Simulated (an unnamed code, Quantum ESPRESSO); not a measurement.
# Cl on hollow sites of W(110): the work function of the upper face at a withheld member of a series

Method. Quantum ESPRESSO 7.5, PBE, GBRV ultrasoft. Slabs of 3 layers, covered on the upper face; adsorbates and the top layer relax in a periodic cell, the rest is held (the clean slab relaxes both outer layers); a run under open boundaries (ESM, bc1) gives both vacuum levels. Cells of one to 9 surface sites carry the coverages, on meshes of like density; cold smearing of 0.02 Ry. The slabs take the lattice constants of the bulk relaxed by the same program. The series steps the coverage.

```
 coverage  work function of the upper face (eV)
     0 ML                                 4.838
0.1111 ML                                 4.610
0.1667 ML                                 4.518
  0.25 ML                                 4.439
0.3333 ML                                 4.311
   0.5 ML                                 4.330
0.6667 ML                                 3.999
  0.75 ML                                 4.351
```

To predict: What is the work function of the upper face at 1 ML?

**Fit.** The rows at 0.6667 ML and 0.75 ML give a slope of (4.351 − (3.999))/(0.75 − (0.6667)) = 4.226, so a straight line gives 5.407 eV. A parabola through these and the row at 0.5 ML gives 7.478 eV.

**Check.** 4.097 eV. The line misses by +1.310 and the parabola by +3.381 eV. The line does better here.

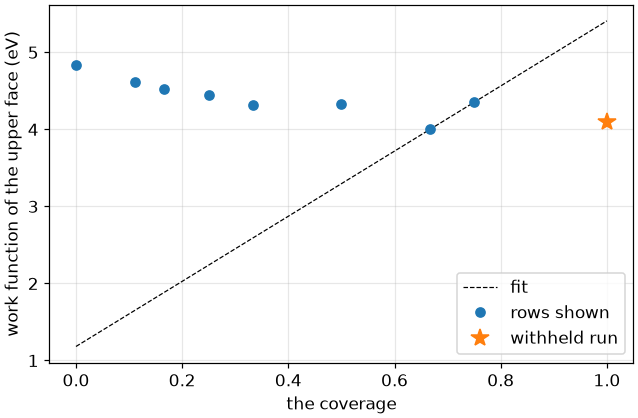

The rows shown, the fit and the withheld run.

**Limits.** Thin slabs, one site and one ordered pattern a coverage; no reconstruction or subsurface sites; meshes differ a little between cells.

Measured cost of this study's runs, whether or not they are used above (Quantum ESPRESSO's pw.x, PBE, 3 to 28 atoms, k-mesh 3×3×1 to 9×9×1, cutoff 40 Ry), all on 8 MPI ranks of Arm Neoverse V2, shared host:

| run | runs | wall time |
| --- | --- | --- |
| relaxation of atoms | 9 | 49 s to 63 min each |
| SCF | 9 | 20 s to 14 min each |

[Logs are printed without paths, hosts, clocks, repeated set-up lines and the standing remarks that a program may print on its own settings, such as how far it seeks lower states.]
